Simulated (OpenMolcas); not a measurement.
# HF/def-SVP (C-PCM acetonitrile) run of C2H2BCl (SMILES C#CBCl)

What is the vertical singlet–triplet gap of C2H2BCl at HF/def-SVP (C-PCM acetonitrile)? 

The calculation is run with OpenMolcas 26.06.

1 further run of the same task is left out (it didn't finish).

## Step 1: The structure to begin with

C2H2BCl: 6 atoms, total charge 0, spin state singlet. SMILES: `C#CBCl`. The shape is that of a GFN2-xTB optimisation.

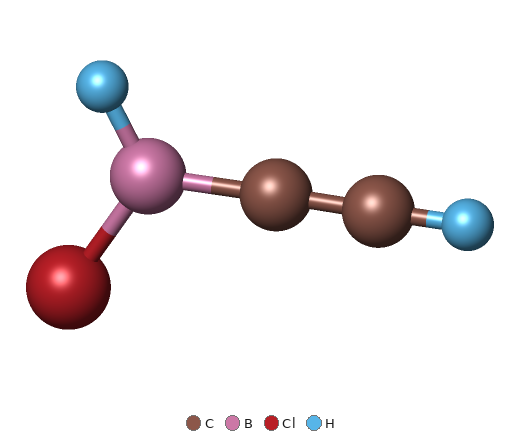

The structure, seen from a chosen angle (carbon brown, boron pink, chlorine red, hydrogen blue).

## Step 2: Energy and forces at HF/def-SVP (C-PCM acetonitrile)

coord.xyz

```xyz
6

C      0.068240     1.270350    -1.007960
C      0.062040     0.358890    -0.218890
B      0.046840    -0.793030     0.751750
Cl    -1.002840    -2.099380     0.471640
H      0.080150     2.070570    -1.690940
H      0.745560    -0.807400     1.694400
```

mol.input

```
&GATEWAY
COORD=coord.xyz
BASIS=def-SVP
GROUP=NoSym
RF-INPUT
PCM-Model
Solvent=acetonitrile
Conductor
End of RF-Input
&SEWARD
&SCF
PRORBITALS=1 1
&ALASKA
```

Command:

```bash
export MOLCAS_MEM=1860
pymolcas mol.input > mol.log
```

Output:

```text
--- Start Module: gateway ---
[...]
--- Stop Module: gateway /rc=_RC_ALL_IS_WELL_ ---
[...]
      Basis functions           70
[...]
--- Start Module: scf ---
[...]
       Convergence after  12 Iterations
[...]
::    Total SCF energy                               -560.8469595378
[...]
      Total spin, S                                     0.0000000000
[...]
      Total electronic charge=   36.000000
      Total            charge=   -0.000000
[...]
      Dipole Moment (debye):
      Origin of the operator (angstrom)=   -0.4467   -0.8517    0.1396
                   X=  6.2189E-01               Y=  1.3798E+00               Z= -3.6298E-01           Total=  1.5564E+00
      Quadrupole Moment (debye*angstrom):
[...]
--- Stop Module: scf /rc=_RC_ALL_IS_WELL_ ---
[...]
--- Start Module: alaska ---
[...]
 *              Molecular gradients               *
 **************************************************
  Irreducible representation: a
 ------------------------------------------------------------------------------------------
                              X                       Y                       Z
 ------------------------------------------------------------------------------------------
  C1               -6.45846030147612E-04    2.10079885749774E-02   -1.94877251197934E-02
  C2                1.04970141188598E-04   -2.54036384054828E-02    2.23728941338242E-02
  B3               -1.41011466846299E-02   -1.58431286387652E-02   -3.45987456613894E-03
  CL4               2.34163169677402E-02    3.04748272199831E-02    5.02389945863224E-03
  H5               -2.74853037364464E-05   -1.18770824602512E-02    1.03198937844620E-02
  H6               -8.74680909044701E-03    1.64103370950401E-03   -1.47690876909961E-02
 ------------------------------------------------------------------------------------------
--- Stop Module: alaska /rc=_RC_ALL_IS_WELL_ ---
[...]
```

Wall time 6.6 s (1 thread of Arm Neoverse V2, shared host); peak memory 0.41 GiB.

## Step 3: The triplet, same level

coord.xyz is that of step 2.

mol.inp

```
* C2H2BCl Hartree-Fock
>>> EXPORT MOLCAS_PRINT=2
&GATEWAY
COORD = coord.xyz
BASIS = def-SVP
GROUP = NoSym
RF-INPUT
PCM-Model
Solvent=acetonitrile
Conductor
End of RF-Input
&SEWARD
&SCF
UHF
SPIN = 3
PRORBITALS = 1 1
&ALASKA
```

Command:

```bash
export MOLCAS_MEM=1860
pymolcas mol.inp > mol.log
```

Output:

```text
--- Start Module: gateway ---
[...]
--- Stop Module: gateway /rc=_RC_ALL_IS_WELL_ ---
[...]
      Basis functions           70
[...]
--- Start Module: scf ---
[...]
       Convergence after  22 Iterations
[...]
::    Total SCF energy                               -560.7052124663
[...]
      Total spin, S                                     1.0153237880
[...]
      Total electronic charge=   36.000000
      Total            charge=   -0.000000
[...]
      Dipole Moment (debye):
      Origin of the operator (angstrom)=   -0.4467   -0.8517    0.1396
                   X=  8.5799E-01               Y=  4.7168E+00               Z= -2.9403E+00           Total=  5.6240E+00
      Quadrupole Moment (debye*angstrom):
[...]
--- Stop Module: scf /rc=_RC_ALL_IS_WELL_ ---
[...]
--- Start Module: alaska ---
[...]
 *              Molecular gradients               *
 **************************************************
  Irreducible representation: a
 ------------------------------------------------------------------------------------------
                              X                       Y                       Z
 ------------------------------------------------------------------------------------------
  C1               -1.38448775659350E-03   -1.10778948044459E-01    9.47448273596083E-02
  C2               -2.12025227678048E-04    1.34392967816904E-01   -1.16999729770447E-01
  B3               -2.57484638236836E-02   -5.39760595740595E-02    1.34482575544563E-02
  CL4               3.91291504960343E-02    4.74238669044613E-02    1.14235470689972E-02
  H5                2.92010616255861E-05   -1.30588334075354E-02    1.13444263856852E-02
  H6               -1.18133747497438E-02   -4.00299369532967E-03   -1.39613285983198E-02
 ------------------------------------------------------------------------------------------
--- Stop Module: alaska /rc=_RC_ALL_IS_WELL_ ---
[...]
```

Run time: 9.9 s. Hardware: 1 thread of Arm Neoverse V2, shared host; peak memory 0.41 GiB.

## Step 4: Summary of results

Level: HF/def-SVP (C-PCM acetonitrile).

| quantity | value |
| --- | --- |
| singlet: total energy | -560.84696 Eh |
| singlet: dipole moment | 1.56 D |
| singlet: HOMO energy | -11.13 eV |
| singlet: LUMO energy | 1.85 eV |
| singlet: HOMO–LUMO gap | 12.98 eV |
| singlet: largest force on an atom | 1.993 eV/Å |
| triplet: total energy | -560.70521 Eh |
| triplet: dipole moment | 5.62 D |
| triplet: HOMO energy (highest over α and β) | -6.56 eV |
| triplet: LUMO energy (lowest over α and β) | -1.23 eV |
| triplet: ⟨S²⟩ | 2.046 |
| triplet: largest force on an atom | 9.163 eV/Å |
| vertical energy of the triplet above the singlet | 3.857 eV |

What this shows: At this shape the triplet lies 3.86 eV (372 kJ/mol) above the singlet. The largest force (singlet) is 1.99 eV/Å: the shape isn't a stationary point for this species at this level. Mulliken charges (triplet) run from -0.20 on Cl4 to +0.15 on H5.
